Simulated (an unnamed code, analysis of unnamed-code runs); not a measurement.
# A hop of H in MgH2 (P4_2/mnm), charge +1

Wanted: path and barrier of a jump of H in MgH2 (P4_2/mnm) at charge +1. The case: V_H hop (2.7 Å), in a cell of 72 host atoms with 1 H taken out.

Main program and level: unnamed code; plane-wave PAW DFT, PBEsol; nudged elastic band between two relaxed defect structures at fixed charge in a uniform background.

**1. The starting structure**

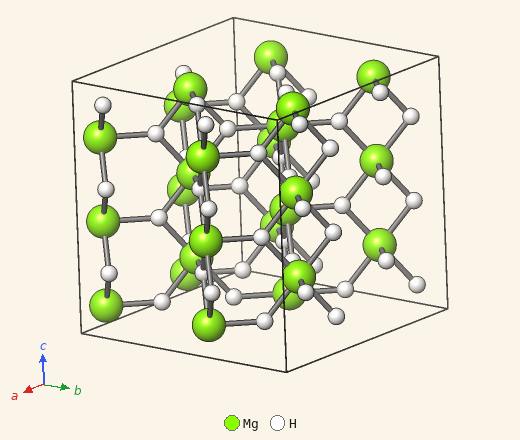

The starting structure, seen slightly off an axis (magnesium green, hydrogen white).

The cell holds 71 atoms: 24 Mg and 47 H. Cell: a = 8.954 Å, b = 8.954 Å, c = 9.023 Å, α = 90.0°, β = 90.0°, γ = 90.0°. It derives from MgH2 (space group P4_2/mnm). Nearest the centre at fractional (0.375, 0.723, 0.583): Mg25 at 1.37 Å, H32 at 1.37 Å, H34 at 2.22 Å, Mg67 at 2.41 Å, H27 at 2.53 Å, Mg30 at 2.53 Å, H33 at 2.53 Å, H65 at 2.67 Å. The cell carries charge +1.

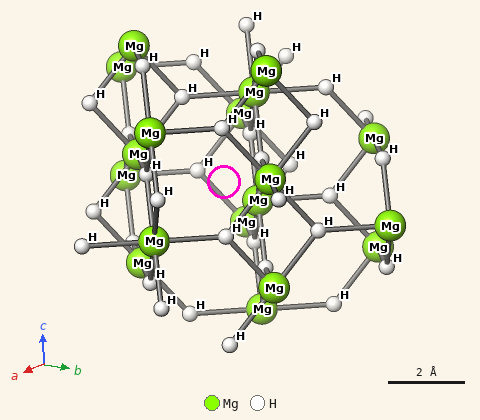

The atoms within 5 Å of the centre. A ring marks the middle of the ideal hop wherever no atom is near it.

The cell's shortest repeat is 9.0 Å.

**2. Relaxation of the start point, charge +1**

The ends come first: from an unrelaxed start the top is counted from too high an energy, and the barrier comes out too low. Small random displacements break the symmetry of the ideal sites, so that the defect can distort if it gains by it. The charge of +1 is set by the electron count, and a uniform background keeps the cell neutral.

The input, qp1.start/input.yaml:

```yaml
crystal:
  lattice:
    - [8.95437031, 0.0, 0.0]
    - [0.0, 8.95437031, 0.0]
    - [0.0, 0.0, 9.0232221]
  atoms:
    - { symbol: Mg, position: [0.25, 0.25, 0.16666667] }
    - { symbol: Mg, position: [0.0, 0.0, 0.0] }
    - { symbol: H, position: [0.34777188, 0.34777188, 0.0] }
    - { symbol: H, position: [0.40222812, 0.09777188, 0.16666667] }
    - { symbol: H, position: [0.15222812, 0.15222812, 0.0] }
    - { symbol: H, position: [0.09777188, 0.40222812, 0.16666667] }
    - { symbol: Mg, position: [0.25, 0.25, 0.5] }
    - { symbol: Mg, position: [0.0, 0.0, 0.33333333] }
    - { symbol: H, position: [0.34777188, 0.34777188, 0.33333333] }
    - { symbol: H, position: [0.40222812, 0.09777188, 0.5] }
    - { symbol: H, position: [0.15222812, 0.15222812, 0.33333333] }
    - { symbol: H, position: [0.09777188, 0.40222812, 0.5] }
    - { symbol: Mg, position: [0.25, 0.25, 0.83333333] }
    - { symbol: Mg, position: [0.0, 0.0, 0.66666667] }
    - { symbol: H, position: [0.34777188, 0.34777188, 0.66666667] }
    - { symbol: H, position: [0.40222812, 0.09777188, 0.83333333] }
    - { symbol: H, position: [0.15222812, 0.15222812, 0.66666667] }
    - { symbol: H, position: [0.09777188, 0.40222812, 0.83333333] }
    - { symbol: Mg, position: [0.25, 0.75, 0.16666667] }
    - { symbol: Mg, position: [0.0, 0.5, 0.0] }
    - { symbol: H, position: [0.34777188, 0.84777188, 0.0] }
    - { symbol: H, position: [0.40222812, 0.59777188, 0.16666667] }
    - { symbol: H, position: [0.15222812, 0.65222812, 0.0] }
    - { symbol: H, position: [0.09777188, 0.90222812, 0.16666667] }
    - { symbol: Mg, position: [0.25, 0.75, 0.5] }
    - { symbol: Mg, position: [0.0, 0.5, 0.33333333] }
    - { symbol: H, position: [0.34777188, 0.84777188, 0.33333333] }
    - { symbol: H, position: [0.15222812, 0.65222812, 0.33333333] }
    - { symbol: H, position: [0.09777188, 0.90222812, 0.5] }
    - { symbol: Mg, position: [0.25, 0.75, 0.83333333] }
    - { symbol: Mg, position: [0.0, 0.5, 0.66666667] }
    - { symbol: H, position: [0.34777188, 0.84777188, 0.66666667] }
    - { symbol: H, position: [0.40222812, 0.59777188, 0.83333333] }
    - { symbol: H, position: [0.15222812, 0.65222812, 0.66666667] }
    - { symbol: H, position: [0.09777188, 0.90222812, 0.83333333] }
    - { symbol: Mg, position: [0.75, 0.25, 0.16666667] }
    - { symbol: Mg, position: [0.5, 0.0, 0.0] }
    - { symbol: H, position: [0.84777188, 0.34777188, 0.0] }
    - { symbol: H, position: [0.90222812, 0.09777188, 0.16666667] }
    - { symbol: H, position: [0.65222812, 0.15222812, 0.0] }
    - { symbol: H, position: [0.59777188, 0.40222812, 0.16666667] }
    - { symbol: Mg, position: [0.75, 0.25, 0.5] }
    - { symbol: Mg, position: [0.5, 0.0, 0.33333333] }
    - { symbol: H, position: [0.84777188, 0.34777188, 0.33333333] }
    - { symbol: H, position: [0.90222812, 0.09777188, 0.5] }
    - { symbol: H, position: [0.65222812, 0.15222812, 0.33333333] }
    - { symbol: H, position: [0.59777188, 0.40222812, 0.5] }
    - { symbol: Mg, position: [0.75, 0.25, 0.83333333] }
    - { symbol: Mg, position: [0.5, 0.0, 0.66666667] }
    - { symbol: H, position: [0.84777188, 0.34777188, 0.66666667] }
    - { symbol: H, position: [0.90222812, 0.09777188, 0.83333333] }
    - { symbol: H, position: [0.65222812, 0.15222812, 0.66666667] }
    - { symbol: H, position: [0.59777188, 0.40222812, 0.83333333] }
    - { symbol: Mg, position: [0.75, 0.75, 0.16666667] }
    - { symbol: Mg, position: [0.5, 0.5, 0.0] }
    - { symbol: H, position: [0.84777188, 0.84777188, 0.0] }
    - { symbol: H, position: [0.90222812, 0.59777188, 0.16666667] }
    - { symbol: H, position: [0.65222812, 0.65222812, 0.0] }
    - { symbol: H, position: [0.59777188, 0.90222812, 0.16666667] }
    - { symbol: Mg, position: [0.75, 0.75, 0.5] }
    - { symbol: Mg, position: [0.5, 0.5, 0.33333333] }
    - { symbol: H, position: [0.84777188, 0.84777188, 0.33333333] }
    - { symbol: H, position: [0.90222812, 0.59777188, 0.5] }
    - { symbol: H, position: [0.65222812, 0.65222812, 0.33333333] }
    - { symbol: H, position: [0.59777188, 0.90222812, 0.5] }
    - { symbol: Mg, position: [0.75, 0.75, 0.83333333] }
    - { symbol: Mg, position: [0.5, 0.5, 0.66666667] }
    - { symbol: H, position: [0.84777188, 0.84777188, 0.66666667] }
    - { symbol: H, position: [0.90222812, 0.59777188, 0.83333333] }
    - { symbol: H, position: [0.65222812, 0.65222812, 0.66666667] }
    - { symbol: H, position: [0.59777188, 0.90222812, 0.83333333] }
total_charge: 1
basis:
  ecutwfc: 420
  xc_grid: 2
hamiltonian:
  xc: pbesol
kpoints:
  mp_grid: { grid: [1, 1, 1], shift: [0.25, 0.25, 0.25] }
scf:
  occupations: { method: fixed }
  max_iter: 100
output:
  forces: true
relax:
  f_tol: 0.02
  max_steps: 70
  random_displacement: { amplitude: 0.03, seed: 2722 }
```

Command:

```
$ dft run input.yaml --threads 4 --pin off --max-ram 7536MiB --backend cpu --events-out ev --progress --plain --runs-dir out
```

Numbers of over 12 decimals in the logs are rounded to 6 here.

The program printed:

```text
[... repeated set-up lines and file paths are left out, and long positions are rounded to six places ...]
The last accepted step is kept in <dir> (removed where the run ends without a failure and the disk answers)
Engine: dft, aarch64-unknown-linux-gnu
Pseudopotentials: kind: paw
Pseudopotential: Mg, paw, valence charge 10, recommended cutoff 420 eV (normal), Mg.paw
Pseudopotential: H, paw, valence charge 1, recommended cutoff 420 eV (normal), H.paw
Functional definition: PBEsol
  exchange = pbesol_x
  correlation = pbesol_c
Crystal: 71 atoms, lattice volume = 723.489 Å³
Basis set: ecut = 420 eV, 14111 PW (Γ), exchange–correlation on 120×120×128 points (8 copies of the dense FFT grid, shifted against one another)
Bands: 214, of which v1, the nominal top of the filled ones, is band 143 counted from 1 (142 counted from 0)
Symmetry: 1 space group operations
k-points: 1
Non-local potential: Mg, projectors of the file, l = 0: 3, l = 1: 2, l = 2: 1
Non-local potential: H, projectors of the file, l = 0: 2, l = 1: 1
PAW form: soft (Blöchl's): semilocal exchange-correlation on the pseudo side does not see the compensation charge
PAW frozen core: Mg, regenerated for the run's functional, and the local potential with it (the file was generated under x = pbe(κ = 0.804, μ = 0.219515), c = pbe(β = 0.066725))
PAW one-centre angular grid: Mg, 110 points (default); XC on 64 Gauss nodes
PAW one-centre angular grid: H, 110 points (default); XC on 64 Gauss nodes
Initial density: superposition of atomic densities (neutral atoms scaled as one to the charged cell's electrons: chi_scale 0, normalization atom), corrected by the library's trained network
Initial wavefunctions: pseudopotential atomic-orbital guess
Functional: x = pbesol(κ = 0.804, μ = 0.123457), c = pbesol(β = 0.046)
SCF iter   1: F=—  HF=-46640.587841 eV  |F-HF|=—  |Δ(HF+E_count)|=         —  Δρ=1.06e-2  dr2=1.04e0  ethr=1.77e-3  ⟨swp⟩=5.0  Hψ=604  notcnv=0  defer=67
preconditioner: auto → Resta (q_TF=auto, 2.337 Å⁻¹)  ε∞=2.6  [insulator: Δε(μ)=2.157 eV  Ē_g=10.485 eV  n_scr=170 (ndim 8)  ℏωp=13.4 eV  f_vac=0.000  ε∞_Penn≈2.6]
SCF iter   2: F=—  HF=-46640.274556 eV  |F-HF|=—  |Δ(HF+E_count)|=   3.13e-1  Δρ=5.07e-3  dr2=2.48e-1  ethr=3.63e-4  ⟨swp⟩=2.0  Hψ=224  notcnv=0  defer=69
SCF iter   3: F=—  HF=-46640.186036 eV  |F-HF|=—  |Δ(HF+E_count)|=   8.85e-2  Δρ=7.30e-4  dr2=5.69e-3  ethr=8.69e-5  ⟨swp⟩=3.0  Hψ=200  notcnv=0  defer=38
automatic band count: iteration 3 solves 183 bands in place of 214: the levels show a gap, and the empty bands left out lie too high to hold charge; the band table lists the bands solved (type scf.n_extra_bands for more)
SCF iter   4: F=—  HF=-46640.186682 eV  |F-HF|=—  |Δ(HF+E_count)|=   6.45e-4  Δρ=1.82e-4  dr2=2.81e-4  ethr=1.99e-6  ⟨swp⟩=2.0  Hψ=304  notcnv=0  defer=38
iter 5 did not close the SCF: its close was put off for the readings that it lacked (scf_convergence_deferred on its scf_iter line)
SCF iter   5: F=-46640.186725 eV  HF=-46640.186724 eV  |F-HF|=2.28e-7  |Δ(HF+E_count)|=   4.28e-5  Δρ=3.57e-5  dr2=9.63e-6  ethr=9.83e-8  ⟨swp⟩=2.0  Hψ=286  notcnv=0  defer=38
SCF iter   6: F=-46640.186726 eV  HF=-46640.186726 eV  |F-HF|=4.16e-8  |Δ(HF+E_count)|=   1.98e-6  Δρ=9.24e-6  dr2=8.87e-7  ethr=3.37e-9  ⟨swp⟩=2.0  Hψ=600  notcnv=0
SCF 1 converged in 6 iterations: F = -46640.186726 eV  dr2 = 8.87e-7
  greatest PAW one-centre occupation: 1.000 electrons in one spin orbital (limit 2), on the Mg atom at site 41 (counted from 0), in its partial waves of l = 0
relax step   1: F+E_penalty+E_count = -46640.18672630 eV  Δ(F+E_penalty+E_count) = +0.000e0 eV  max|allowed force component| = 1.150e0 eV/Å  Δτ_max = 0.0000 Å  (6 SCF iters, dr2 threshold 1.00e-5 eV, accepted)
[... the SCF cycles and remarks between the steps are left out from here to the last step ...]
relax step   2: F+E_penalty+E_count = -46640.91635205 eV  Δ(F+E_penalty+E_count) = -7.296e-1 eV  max|allowed force component| = 2.252e-1 eV/Å  Δτ_max = 0.1947 Å  (5 SCF iters, dr2 threshold 8.26e-5 eV, accepted)
relax step   3: F+E_penalty+E_count = -46641.07082016 eV  Δ(F+E_penalty+E_count) = -1.545e-1 eV  max|allowed force component| = 6.201e-2 eV/Å  Δτ_max = 0.1227 Å  (6 SCF iters, dr2 threshold 3.17e-6 eV, accepted)
SCF iter   1: F=—  HF=-46641.080035 eV  |F-HF|=—  |Δ(HF+E_count)|=         —  Δρ=1.47e-3  dr2=1.13e-2  ethr=3.96e-5  ⟨swp⟩=4.0  Hψ=255  notcnv=0  defer=38
automatic band count: iteration 1 solves 183 bands in place of 214: the levels show a gap, and the empty bands left out lie too high to hold charge; the band table lists the bands solved (type scf.n_extra_bands for more)
SCF iter   2: F=—  HF=-46641.078542 eV  |F-HF|=—  |Δ(HF+E_count)|=   1.49e-3  Δρ=7.95e-4  dr2=3.63e-3  ethr=3.97e-6  ⟨swp⟩=2.0  Hψ=192  notcnv=0  defer=38
SCF iter   3: F=—  HF=-46641.077875 eV  |F-HF|=—  |Δ(HF+E_count)|=   6.67e-4  Δρ=5.60e-5  dr2=1.98e-5  ethr=1.27e-6  ⟨swp⟩=2.0  Hψ=198  notcnv=0  defer=38
SCF iter   4: F=—  HF=-46641.078244 eV  |F-HF|=—  |Δ(HF+E_count)|=   3.69e-4  Δρ=1.01e-5  dr2=9.54e-7  ethr=6.91e-9  ⟨swp⟩=2.0  Hψ=262  notcnv=0  defer=34
SCF iter   5: F=-46641.078244 eV  HF=-46641.078244 eV  |F-HF|=2.38e-8  |Δ(HF+E_count)|=   4.66e-7  Δρ=2.52e-6  dr2=6.08e-8  ethr=3.50e-11  ⟨swp⟩=4.0  Hψ=614  notcnv=0
SCF 4 converged in 5 iterations: F = -46641.078244 eV  dr2 = 6.08e-8
relax step   4: F+E_penalty+E_count = -46641.07824413 eV  Δ(F+E_penalty+E_count) = -7.424e-3 eV  max|allowed force component| = 8.413e-3 eV/Å  Δτ_max = 0.0340 Å  (5 SCF iters, accepted)
SCF converged after 5 iterations
Free energy (F): -46641.078244 eV
Harris-Foulkes:  -46641.078244 eV  (|F-HF|=2.38e-8)
Internal energy: -46641.078244 eV  (E = F + TS)
E sigma→0 (E₀):  -46641.078244 eV
Fermi energy:    1.964410 eV
--- Per-component energies (eV) ---
  E_band       = -8950.402071
  E_kinetic    = 2460.564008
  E_local      = -41343.925765  (includes V_loc(G=0)·N_el)
  E_nonlocal   = 2363.773411
  E_hartree    = 14832.971601
  E_xc         = -1104.251419
  E_vxc        = -1435.083274  (∫ρ·V_xc dr)
  E_paw        = -6766.684924  (= ΣΔE_a)
  E_vpaw       = -661.617620  (= ΣTr[D̂ρ^β])
  E_aug_tail   = -0.059026  (compensation charges beyond the density's cutoff)
  E_ewald      = -17084.878825
  E_core_change = 1.412694  (= ΣΔE_core)
  E_smearing   = -0.000000  (= −TS)
  E_closure    = -0.000000  (closes the sum)
  E_deformation_potential = 10.098137  (in the stress; not in F)
  Σ components = -46641.078244   (vs F -46641.078244, Δ=0.00e0)
--- Forces (eV/Å), atoms counted from 1 ---
  atom   1  Mg    -0.00010338    -0.00211482     0.00123617
  atom   2  Mg    -0.00841515     0.00801200     0.00054304
  [... 22 atoms left out ...]
  atom  25  Mg     0.00633678    -0.00581940    -0.00150169
  [... 1 atom left out ...]
  atom  27  H     -0.00023857    -0.00120469     0.00396708
  [... 2 atoms left out ...]
  atom  30  Mg     0.00180612    -0.00295143     0.00617958
  [... 1 atom left out ...]
  atom  32  H     -0.00019671    -0.00071302    -0.00335551
  atom  33  H      0.00127799    -0.00187227    -0.00028761
  atom  34  H      0.00069183     0.00015921    -0.00333067
  [... 14 atoms left out ...]
  atom  49  Mg     0.00736805    -0.00039767    -0.00298721
  [... 15 atoms left out ...]
  atom  65  H     -0.00062886     0.00206506    -0.00006394
  [... 1 atom left out ...]
  atom  67  Mg     0.00107680     0.00086042     0.00336550
  [... 2 atoms left out ...]
  atom  70  H     -0.00071259     0.00349069     0.00170230
  [... 1 atom left out ...]
  max |Σ_I F_I| component: 1.40e-4 eV/Å
--- Relaxed structure (4 steps of the walk, 4 accepted, 0 SCFs on fresh bases) ---
  F+E_penalty+E_count = -46641.07824413 eV   max|allowed force component| = 8.413e-3 eV/Å
  atoms:
    - { symbol: Mg, position: [0.248738, 0.250285, 0.166581] }
    - { symbol: Mg, position: [0.007106, -0.007058, 0.000445] }
    [... 22 atoms left out ...]
    - { symbol: Mg, position: [0.228556, 0.771535, 0.500406] }
    [... 1 atom left out ...]
    - { symbol: H, position: [0.354235, 0.839160, 0.341829] }
    [... 2 atoms left out ...]
    - { symbol: Mg, position: [0.254177, 0.745833, 0.831946] }
    [... 1 atom left out ...]
    - { symbol: H, position: [0.353873, 0.839425, 0.659562] }
    - { symbol: H, position: [0.406184, 0.593535, 0.829588] }
    - { symbol: H, position: [0.160978, 0.645835, 0.658969] }
    [... 14 atoms left out ...]
    - { symbol: Mg, position: [0.499951, 0.001002, 0.666779] }
    [... 15 atoms left out ...]
    - { symbol: H, position: [0.601355, 0.908304, 0.500571] }
    [... 1 atom left out ...]
    - { symbol: Mg, position: [0.519120, 0.480989, 0.683075] }
    [... 2 atoms left out ...]
    - { symbol: H, position: [0.643660, 0.653365, 0.664067] }
    [... 1 atom left out ...]
```

Elapsed: 13 s, on 4 threads of Arm Neoverse V2, shared host; peak memory 0.95 GiB.

Step by step:

```csv
step,energy less that of the first step (eV),largest force component (eV/Å)
1,0.0000,1.1495
2,-0.7296,0.2252
3,-0.8841,0.0620
4,-0.8915,0.0084
```

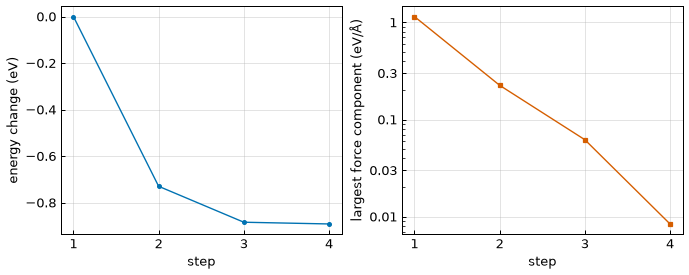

Energy and largest force along the relaxation.

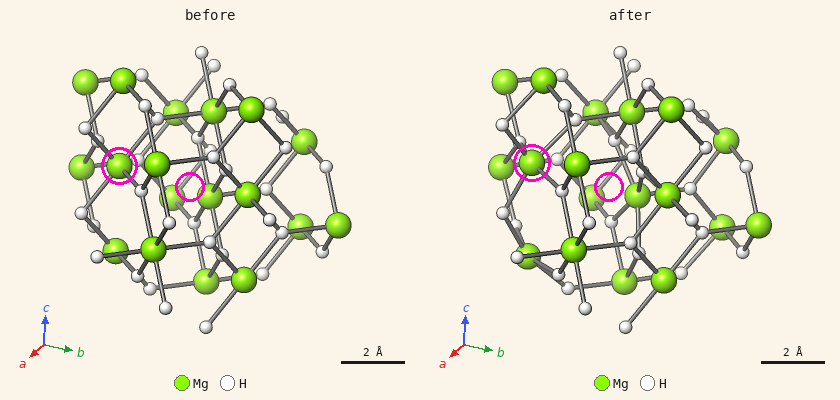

Before and after: the atoms that start within 5 Å of the centre. Mg67, which moves most, is ringed if it is among them. A ring with no atom in it marks the middle of the ideal hop.

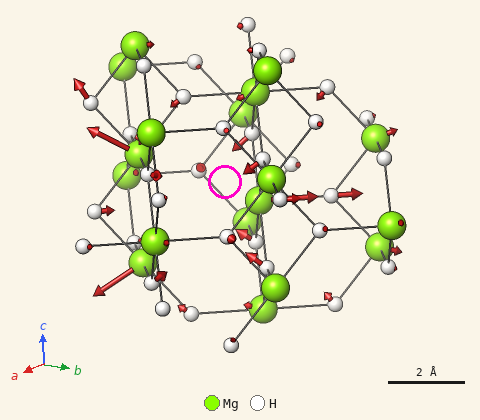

Displacements in the relaxation from the typed sites near the centre, exaggerated, the mean shift taken out; the longest in the cell stands for 0.28 Å. A ring marks the middle of the ideal hop wherever no atom is near it.

The atoms that moved most (Å, from the sites as typed, ahead of the random displacement, the mean shift of all atoms taken out):

```csv
atom,dx,dy,dz,length
Mg67,0.169,-0.168,0.144,0.279
Mg61,0.167,-0.169,-0.145,0.278
Mg25,-0.195,0.195,0.000,0.275
H29,-0.105,0.103,0.000,0.148
H53,0.053,-0.051,0.125,0.145
H41,0.052,-0.053,-0.125,0.145
H34,0.076,-0.055,-0.073,0.119
H27,0.055,-0.075,0.073,0.118
```

Neighbours of H32 at the end:

```csv
atom,distance (Å)
Mg25,1.921
Mg49,1.952
Mg30,1.980
H34,2.447
H65,2.711
H33,2.724
H71,2.729
H10,2.755
H35,2.778
```

This step gave:

```
free energy                                                                                       : -46641.0782 eV
r.m.s. move of the farther half of the atoms                                                      : 0.04849 Å
largest move from the ideal geometry of this structure, a common shift of the far atoms taken out : 0.2823 Å
```

The relaxation gained 0.892 eV and ended with a largest force component of 0.0084 eV/Å.

(Part 1 of 4 ends here.)

[Logs are printed without paths, hosts, clocks, repeated set-up lines and the standing remarks that a program may print on its own settings, such as how far it seeks lower states.]

[Hosts, paths, dates, database ids (printed as entryN), source tags and the programs' standing remarks are cut or masked in the printed files.]
